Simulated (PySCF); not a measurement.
# C3H8O2Si: core binding energies at several levels of theory, part 3 of 4

PySCF 2.14.0. Atoms count from 0.

## 8. Core-electron binding energies: SCAN, X2C

What the job is given:

```
{"job": {"kind": "xps", "basis": "pcX-1"}, "charge": 0, "multiplicity": 1}
Si     2.304485     0.075474     0.411883
O      0.805352     0.166401    -0.318513
C     -0.388831     0.340337     0.374351
C     -1.153662    -0.915485     0.822610
O     -2.325525    -0.486365     0.138912
C     -1.620368     0.572602    -0.502393
H      3.306296     0.034411    -0.685002
H      2.522120     1.273092     1.282545
H      2.420110    -1.153210     1.257717
H     -0.282638     1.090532     1.180218
H     -1.320447    -1.056132     1.904326
H     -0.720974    -1.840279     0.396563
H     -1.403874     0.365289    -1.566395
H     -2.137174     1.542872    -0.414183
```

With the program's defaults for keys left out, this is: delta-SCF UKS SCAN, pcX-1 on the ionised atom, pcseg-1 elsewhere, spin-free X2C.

Log:

```text
ground state, core basis on atom 0 (Si), 150 functions
  cycle   1  E = -559.53740696  |g| = 7.64e-01
  cycle   2  E = -559.22846081  |g| = 1.46e+00
  cycle   3  E = -559.64619184  |g| = 1.16e-01
  cycle   4  E = -559.64811810  |g| = 7.55e-02
  cycle   5  E = -559.64927928  |g| = 1.87e-02
  cycle   6  E = -559.64933440  |g| = 7.57e-03
  cycle   7  E = -559.64934764  |g| = 6.06e-04
  cycle   8  E = -559.64934933  |g| = 1.95e-04
  E(ground) = -559.65281458 Eh
hole in Si 1s of atom 0
  cycle   1  E = -490.69418939  |g| = 4.35e+00
  cycle   2  E = -489.10301549  |g| = 2.53e+00
  cycle   3  E = -481.61900820  |g| = 3.46e+00
  cycle   4  E = -491.48899612  |g| = 7.13e-01
  cycle   5  E = -491.64905337  |g| = 4.63e-01
  cycle   6  E = -491.72500334  |g| = 1.85e-01
  cycle   7  E = -491.73853721  |g| = 6.35e-02
  cycle   8  E = -491.73969272  |g| = 4.53e-02
  cycle   9  E = -491.74051219  |g| = 9.15e-03
  cycle  10  E = -491.74055363  |g| = 1.49e-03
  cycle  11  E = -491.74055405  |g| = 7.62e-04
  cycle  12  E = -491.74055501  |g| = 1.49e-04
  E(ion) = -491.75203007 Eh   <S^2> = 0.7523   hole on atom = 1.000   binding energy = 1847.674 eV
hole in Si 2p of atom 0
  cycle   1  E = -555.35135854  |g| = 1.22e+00
  cycle   2  E = -553.59401360  |g| = 1.70e+00
  cycle   3  E = -555.16436517  |g| = 1.06e+00
  cycle   4  E = -555.61531028  |g| = 2.64e-01
  cycle   5  E = -555.64596467  |g| = 2.13e-01
  cycle   6  E = -555.66190028  |g| = 6.53e-02
  cycle   7  E = -555.66339934  |g| = 2.34e-02
  cycle   8  E = -555.66360020  |g| = 7.51e-03
  cycle   9  E = -555.66362732  |g| = 9.87e-04
  cycle  10  E = -555.66362554  |g| = 3.90e-04
  E(ion) = -555.67766860 Eh   <S^2> = 0.7515   hole on atom = 1.002   binding energy = 108.169 eV
  2p3/2 = 107.914 eV   2p1/2 = 108.537 eV
ground state, core basis on atom 1 (O), 138 functions
  cycle   1  E = -559.55377830  |g| = 3.53e-02
  cycle   2  E = -559.55388645  |g| = 2.19e-02
  cycle   3  E = -559.55404844  |g| = 6.48e-03
  cycle   4  E = -559.55405274  |g| = 4.57e-03
  cycle   5  E = -559.55405934  |g| = 6.92e-04
  cycle   6  E = -559.55405570  |g| = 1.70e-04
  E(ground) = -559.59606709 Eh
hole in O 1s of atom 1
  cycle   1  E = -538.94570249  |g| = 2.23e+00
  cycle   2  E = -537.50802848  |g| = 2.60e+00
  cycle   3  E = -539.42633895  |g| = 8.85e-01
  cycle   4  E = -539.67716947  |g| = 4.86e-01
  cycle   5  E = -539.75710708  |g| = 1.49e-01
  cycle   6  E = -539.76511575  |g| = 4.72e-02
  cycle   7  E = -539.76610034  |g| = 5.94e-03
  cycle   8  E = -539.76611569  |g| = 1.64e-03
  cycle   9  E = -539.76611616  |g| = 7.12e-04
  cycle  10  E = -539.76611659  |g| = 2.93e-04
  E(ion) = -539.80917424 Eh   <S^2> = 0.7617   hole on atom = 1.000   binding energy = 538.429 eV
ground state, core basis on atom 2 (C), 138 functions
  cycle   1  E = -559.55117978  |g| = 3.91e-02
  cycle   2  E = -559.55070056  |g| = 5.98e-02
  cycle   3  E = -559.55144798  |g| = 8.35e-03
  cycle   4  E = -559.55145596  |g| = 5.12e-03
  cycle   5  E = -559.55146170  |g| = 5.16e-04
  cycle   6  E = -559.55146183  |g| = 1.94e-04
  E(ground) = -559.59612879 Eh
hole in C 1s of atom 2
  cycle   1  E = -548.23881310  |g| = 1.51e+00
  cycle   2  E = -546.68133437  |g| = 2.33e+00
  cycle   3  E = -548.71582057  |g| = 4.46e-01
  cycle   4  E = -548.75824834  |g| = 3.34e-01
  cycle   5  E = -548.79762854  |g| = 9.56e-02
  cycle   6  E = -548.80113553  |g| = 1.07e-02
  cycle   7  E = -548.80120812  |g| = 4.81e-03
  cycle   8  E = -548.80122704  |g| = 2.82e-03
  cycle   9  E = -548.80123475  |g| = 1.42e-03
  cycle  10  E = -548.80123548  |g| = 9.96e-04
  cycle  11  E = -548.80123442  |g| = 2.14e-04
  E(ion) = -548.84477630 Eh   <S^2> = 0.7737   hole on atom = 1.000   binding energy = 292.559 eV
ground state, core basis on atom 3 (C), 138 functions
  cycle   1  E = -559.54962113  |g| = 4.54e-02
  cycle   2  E = -559.54919045  |g| = 6.10e-02
  cycle   3  E = -559.55006247  |g| = 5.10e-03
  cycle   4  E = -559.55006120  |g| = 5.22e-03
  cycle   5  E = -559.55006737  |g| = 5.28e-04
  cycle   6  E = -559.55006624  |g| = 1.51e-04
  E(ground) = -559.59489199 Eh
hole in C 1s of atom 3
  cycle   1  E = -548.25826522  |g| = 1.51e+00
  cycle   2  E = -545.72006220  |g| = 2.54e+00
  cycle   3  E = -548.59892025  |g| = 6.92e-01
  cycle   4  E = -548.72382225  |g| = 4.94e-01
  cycle   5  E = -548.81311695  |g| = 1.01e-01
  cycle   6  E = -548.81679392  |g| = 3.01e-02
  cycle   7  E = -548.81720901  |g| = 9.02e-03
  cycle   8  E = -548.81726644  |g| = 4.43e-03
  cycle   9  E = -548.81728392  |g| = 3.18e-03
  cycle  10  E = -548.81729081  |g| = 1.62e-03
  cycle  11  E = -548.81729407  |g| = 4.12e-04
  E(ion) = -548.86063204 Eh   <S^2> = 0.7762   hole on atom = 1.000   binding energy = 292.094 eV
ground state, core basis on atom 4 (O), 138 functions
  cycle   1  E = -559.55152852  |g| = 3.99e-02
  cycle   2  E = -559.55127419  |g| = 4.72e-02
  cycle   3  E = -559.55182398  |g| = 6.30e-03
  cycle   4  E = -559.55182704  |g| = 5.62e-03
  cycle   5  E = -559.55183258  |g| = 3.85e-04
  E(ground) = -559.59457529 Eh
hole in O 1s of atom 4
  cycle   1  E = -538.96353121  |g| = 2.22e+00
  cycle   2  E = -537.66923911  |g| = 2.51e+00
  cycle   3  E = -539.54873968  |g| = 7.20e-01
  cycle   4  E = -539.67941369  |g| = 4.82e-01
  cycle   5  E = -539.76345931  |g| = 1.46e-01
  cycle   6  E = -539.77099567  |g| = 3.96e-02
  cycle   7  E = -539.77164237  |g| = 8.55e-03
  cycle   8  E = -539.77167751  |g| = 2.68e-03
  cycle   9  E = -539.77168097  |g| = 1.28e-03
  cycle  10  E = -539.77168256  |g| = 5.22e-04
  cycle  11  E = -539.77168253  |g| = 1.32e-04
  E(ion) = -539.81546525 Eh   <S^2> = 0.7626   hole on atom = 1.000   binding energy = 538.217 eV
```

Run time: 33 s. Hardware: 1 thread of Arm Neoverse V2, shared host; peak memory 0.46 GiB.

The holes in one table. −ε is the ground-state orbital energy:

```tsv
hole	stands for	environment	ΔSCF (eV; 2p as the shell's mean)	−ε (eV)	⟨S²⟩
Si1s on Si0	Si0	silicon bonded to O, 3 H	1847.67	1794.2	0.752
Si2p on Si0	Si0	silicon bonded to O, 3 H	108.12	97.0	0.752
O1s on O1	O1	oxygen bonded to C, Si	538.43	516.7	0.762
C1s on C2	C2	sp3 CH bonded to O	292.56	275.5	0.774
C1s on C3	C3, C5	sp3 CH2 bonded to O	292.09	274.9	0.776
O1s on O4	O4	ether oxygen	538.22	516.2	0.763
```

Each hole run stands for the others of its class of like atoms.

With the spin-orbit splitting: Si0 2p3/2 107.91, 2p1/2 108.54 eV. The table gives each 2p level as the mean over the whole 2p shell (two parts 2p3/2, one part 2p1/2), which differs a little from the single hole in the log.

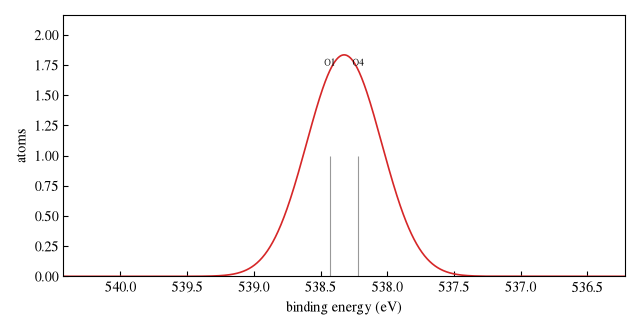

The O1s photoelectron lines, weighted by the number of atoms. Lines are broadened to a width of 0.60 eV (Gaussian).

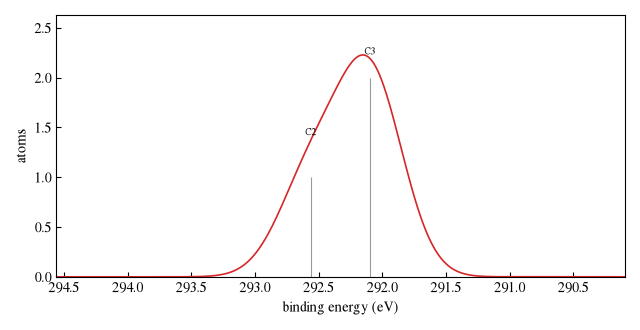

The C1s photoelectron lines, weighted by the number of atoms. Lines are broadened to a width of 0.60 eV (Gaussian).

## 9. Core-electron binding energies: SCAN, X2C

Same as in step 8 but for these lines:

```diff
@@ -1,2 +1,2 @@
-{"job": {"kind": "xps", "basis": "pcX-1"}, "charge": 0, "multiplicity": 1}
+{"job": {"kind": "xps", "basis": "def2-TZVP"}, "charge": 0, "multiplicity": 1}
 Si     2.304485     0.075474     0.411883
```

Method: delta-SCF UKS SCAN, def2-TZVP on the ionised atom, pcseg-1 elsewhere, spin-free X2C.

Log:

```text
ground state, core basis on atom 0 (Si), 147 functions
  cycle   1  E = -559.48865128  |g| = 7.64e-01
  cycle   2  E = -559.16965393  |g| = 1.48e+00
  cycle   3  E = -559.59679955  |g| = 1.22e-01
  cycle   4  E = -559.59892068  |g| = 7.93e-02
  cycle   5  E = -559.60018288  |g| = 1.93e-02
  cycle   6  E = -559.60024144  |g| = 7.60e-03
  cycle   7  E = -559.60025490  |g| = 6.37e-04
  cycle   8  E = -559.60025337  |g| = 2.12e-04
  E(ground) = -559.60454019 Eh
hole in Si 1s of atom 0
  cycle   1  E = -490.62708394  |g| = 2.95e+00
  cycle   2  E = -488.83036012  |g| = 2.29e+00
  cycle   3  E = -483.95993242  |g| = 3.35e+00
  cycle   4  E = -491.26694677  |g| = 7.56e-01
  cycle   5  E = -491.47784597  |g| = 3.93e-01
  cycle   6  E = -491.53894904  |g| = 1.83e-01
  cycle   7  E = -491.55090667  |g| = 7.96e-02
  cycle   8  E = -491.55341775  |g| = 3.60e-02
  cycle   9  E = -491.55391612  |g| = 8.29e-03
  cycle  10  E = -491.55394771  |g| = 1.61e-03
  cycle  11  E = -491.55394746  |g| = 7.50e-04
  cycle  12  E = -491.55394728  |g| = 1.35e-04
  E(ion) = -491.56589265 Eh   <S^2> = 0.7521   hole on atom = 1.000   binding energy = 1851.426 eV
hole in Si 2p of atom 0
  cycle   1  E = -555.30327963  |g| = 1.18e+00
  cycle   2  E = -553.45957787  |g| = 1.71e+00
  cycle   3  E = -555.14522327  |g| = 1.02e+00
  cycle   4  E = -555.56671855  |g| = 2.46e-01
  cycle   5  E = -555.59585958  |g| = 2.03e-01
  cycle   6  E = -555.61011004  |g| = 6.69e-02
  cycle   7  E = -555.61172627  |g| = 2.41e-02
  cycle   8  E = -555.61194067  |g| = 7.13e-03
  cycle   9  E = -555.61196415  |g| = 8.62e-04
  cycle  10  E = -555.61196532  |g| = 4.08e-04
  E(ion) = -555.62761716 Eh   <S^2> = 0.7514   hole on atom = 1.003   binding energy = 108.218 eV
  2p3/2 = 107.972 eV   2p1/2 = 108.584 eV
ground state, core basis on atom 1 (O), 145 functions
  cycle   1  E = -559.59883615  |g| = 5.57e-02
  cycle   2  E = -559.59738752  |g| = 1.05e-01
  cycle   3  E = -559.59939592  |g| = 8.41e-03
  cycle   4  E = -559.59941153  |g| = 2.00e-03
  cycle   5  E = -559.59941278  |g| = 9.68e-04
  cycle   6  E = -559.59941455  |g| = 1.98e-04
  E(ground) = -559.64229925 Eh
hole in O 1s of atom 1
  cycle   1  E = -538.98519438  |g| = 2.14e+00
  cycle   2  E = -537.63408379  |g| = 2.38e+00
  cycle   3  E = -539.43089718  |g| = 9.05e-01
  cycle   4  E = -539.71083756  |g| = 4.61e-01
  cycle   5  E = -539.78040193  |g| = 1.57e-01
  cycle   6  E = -539.78928588  |g| = 4.87e-02
  cycle   7  E = -539.79031293  |g| = 5.31e-03
  cycle   8  E = -539.79032565  |g| = 1.76e-03
  cycle   9  E = -539.79032604  |g| = 7.46e-04
  cycle  10  E = -539.79032742  |g| = 3.30e-04
  E(ion) = -539.83392951 Eh   <S^2> = 0.7614   hole on atom = 1.000   binding energy = 539.013 eV
ground state, core basis on atom 2 (C), 145 functions
  cycle   1  E = -559.57304334  |g| = 8.48e-02
  cycle   2  E = -559.56956119  |g| = 1.60e-01
  cycle   3  E = -559.57430675  |g| = 6.53e-03
  cycle   4  E = -559.57431786  |g| = 2.54e-03
  cycle   5  E = -559.57431956  |g| = 9.90e-04
  cycle   6  E = -559.57431701  |g| = 2.57e-04
  E(ground) = -559.61950609 Eh
hole in C 1s of atom 2
  cycle   1  E = -548.26162714  |g| = 1.48e+00
  cycle   2  E = -546.73784793  |g| = 2.21e+00
  cycle   3  E = -548.71096398  |g| = 4.74e-01
  cycle   4  E = -548.77062281  |g| = 3.24e-01
  cycle   5  E = -548.80778677  |g| = 9.16e-02
  cycle   6  E = -548.81108121  |g| = 1.19e-02
  cycle   7  E = -548.81117026  |g| = 4.68e-03
  cycle   8  E = -548.81118930  |g| = 3.24e-03
  cycle   9  E = -548.81119675  |g| = 1.52e-03
  cycle  10  E = -548.81119899  |g| = 9.39e-04
  cycle  11  E = -548.81119755  |g| = 2.45e-04
  E(ion) = -548.85478037 Eh   <S^2> = 0.7729   hole on atom = 1.000   binding energy = 292.923 eV
ground state, core basis on atom 3 (C), 145 functions
  cycle   1  E = -559.57398786  |g| = 2.42e-02
  cycle   2  E = -559.57393629  |g| = 2.79e-02
  cycle   3  E = -559.57411555  |g| = 6.24e-03
  cycle   4  E = -559.57411975  |g| = 2.79e-03
  cycle   5  E = -559.57412258  |g| = 6.20e-04
  cycle   6  E = -559.57412254  |g| = 1.04e-04
  E(ground) = -559.61953031 Eh
hole in C 1s of atom 3
  cycle   1  E = -548.28185077  |g| = 1.47e+00
  cycle   2  E = -545.58282888  |g| = 2.45e+00
  cycle   3  E = -548.55952096  |g| = 7.58e-01
  cycle   4  E = -548.72769200  |g| = 5.06e-01
  cycle   5  E = -548.82370450  |g| = 9.89e-02
  cycle   6  E = -548.82698004  |g| = 3.97e-02
  cycle   7  E = -548.82765650  |g| = 1.26e-02
  cycle   8  E = -548.82773201  |g| = 6.30e-03
  cycle   9  E = -548.82775934  |g| = 3.52e-03
  cycle  10  E = -548.82777073  |g| = 1.43e-03
  cycle  11  E = -548.82777345  |g| = 4.13e-04
  E(ion) = -548.87129649 Eh   <S^2> = 0.7752   hole on atom = 1.000   binding energy = 292.474 eV
ground state, core basis on atom 4 (O), 145 functions
  cycle   1  E = -559.59713393  |g| = 3.79e-02
  cycle   2  E = -559.59663309  |g| = 6.34e-02
  cycle   3  E = -559.59734866  |g| = 7.38e-03
  cycle   4  E = -559.59735810  |g| = 3.09e-03
  cycle   5  E = -559.59736000  |g| = 5.61e-04
  cycle   6  E = -559.59736094  |g| = 2.86e-04
  E(ground) = -559.64114231 Eh
hole in O 1s of atom 4
  cycle   1  E = -538.99760270  |g| = 2.14e+00
  cycle   2  E = -537.62082469  |g| = 2.36e+00
  cycle   3  E = -539.51741155  |g| = 7.88e-01
  cycle   4  E = -539.70538397  |g| = 4.74e-01
  cycle   5  E = -539.78350707  |g| = 1.61e-01
  cycle   6  E = -539.79278609  |g| = 4.35e-02
  cycle   7  E = -539.79355722  |g| = 7.77e-03
  cycle   8  E = -539.79358985  |g| = 2.69e-03
  cycle   9  E = -539.79359405  |g| = 1.28e-03
  cycle  10  E = -539.79359525  |g| = 5.87e-04
  cycle  11  E = -539.79359373  |g| = 1.34e-04
  E(ion) = -539.83781136 Eh   <S^2> = 0.7623   hole on atom = 1.000   binding energy = 538.876 eV
```

Run time: 37 s. Hardware: 1 thread of Arm Neoverse V2, shared host; peak memory 0.47 GiB.

Binding energies by hole, beside the orbital energy of the ground state; the difference holds orbital relaxation and, for a density functional, its self-interaction error:

```tsv
hole	stands for	environment	ΔSCF (eV; 2p as the shell's mean)	−ε (eV)	⟨S²⟩
Si1s on Si0	Si0	silicon bonded to O, 3 H	1851.43	1795.1	0.752
Si2p on Si0	Si0	silicon bonded to O, 3 H	108.18	97.0	0.751
O1s on O1	O1	oxygen bonded to C, Si	539.01	516.9	0.761
C1s on C2	C2	sp3 CH bonded to O	292.92	275.5	0.773
C1s on C3	C3, C5	sp3 CH2 bonded to O	292.47	274.9	0.775
O1s on O4	O4	ether oxygen	538.88	516.5	0.762
```

Each hole run stands for the others of its class of like atoms.

With the spin-orbit splitting: Si0 2p3/2 107.97, 2p1/2 108.58 eV. The table gives each 2p level as the mean over the whole 2p shell (two parts 2p3/2, one part 2p1/2), which differs a little from the single hole in the log.

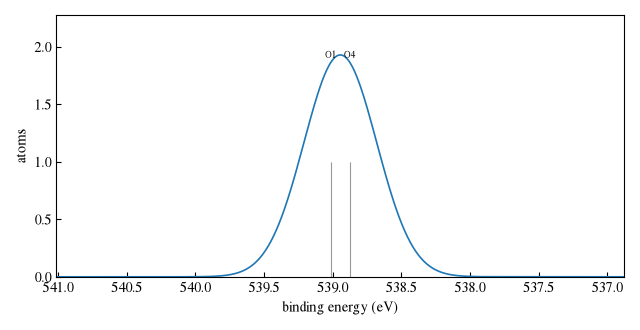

The O1s photoelectron lines, weighted by the number of atoms. Lines are broadened to a width of 0.60 eV (Gaussian).

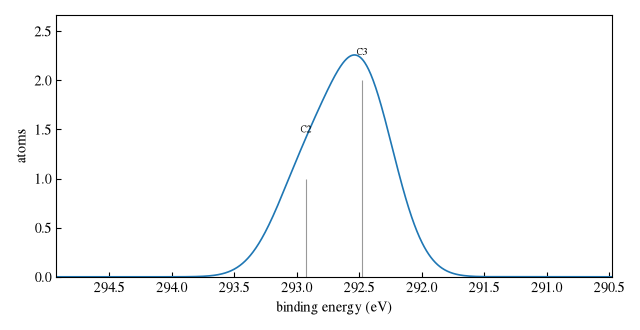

The C1s photoelectron lines, weighted by the number of atoms. Lines are broadened to a width of 0.60 eV (Gaussian).

(Part 3 of 4 ends here.)
